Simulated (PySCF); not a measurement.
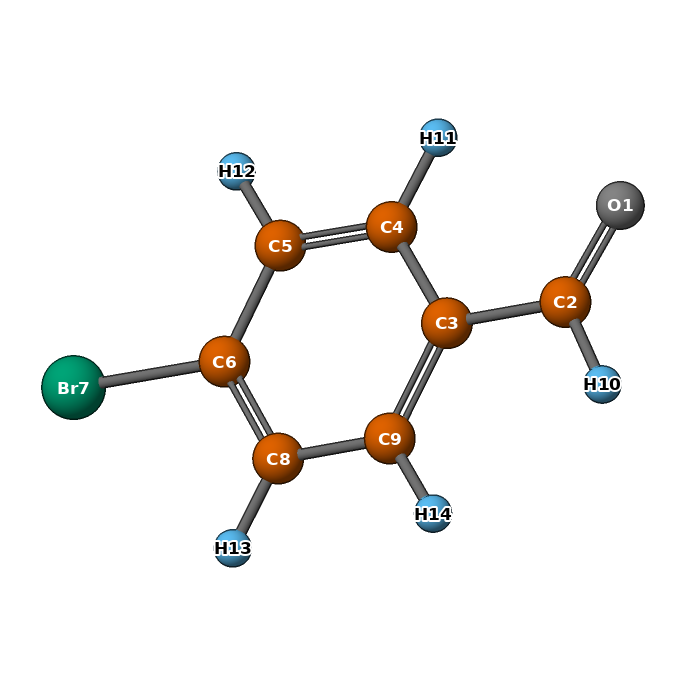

The questions are on Hirshfeld charges. Computed geometry: PBE0-D3(BJ)/def2-SVP optimisation. No frequency run is at hand to confirm it as a minimum. Method: PBE0/pcSseg-1 in chloroform (IEF-PCM) (PySCF 2.14.0).

### Which atom carries the highest charge (most positive or least negative)?

C2 (0.13 e).

### And the lowest?

O1 (−0.25 e).

Give the Hirshfeld charges atom by atom.

```json
{"atom": "O1", "value (e)": "−0.25"}
{"atom": "C2", "value (e)": "0.13"}
{"atom": "C3", "value (e)": "−0.02"}
{"atom": "C4", "value (e)": "−0.03"}
{"atom": "C5", "value (e)": "−0.05"}
{"atom": "C6", "value (e)": "0.01"}
{"atom": "Br7", "value (e)": "0.00"}
{"atom": "C8", "value (e)": "−0.05"}
{"atom": "C9", "value (e)": "−0.03"}
{"atom": "H10", "value (e)": "0.05"}
{"atom": "H11", "value (e)": "0.06"}
{"atom": "H12", "value (e)": "0.06"}
{"atom": "H13", "value (e)": "0.06"}
{"atom": "H14", "value (e)": "0.07"}
```

Time and hardware: the PBE0/pcSseg-1 NMR shielding run behind this (14 atoms in its input) took 54 s of wall time on one thread (processor not recorded).
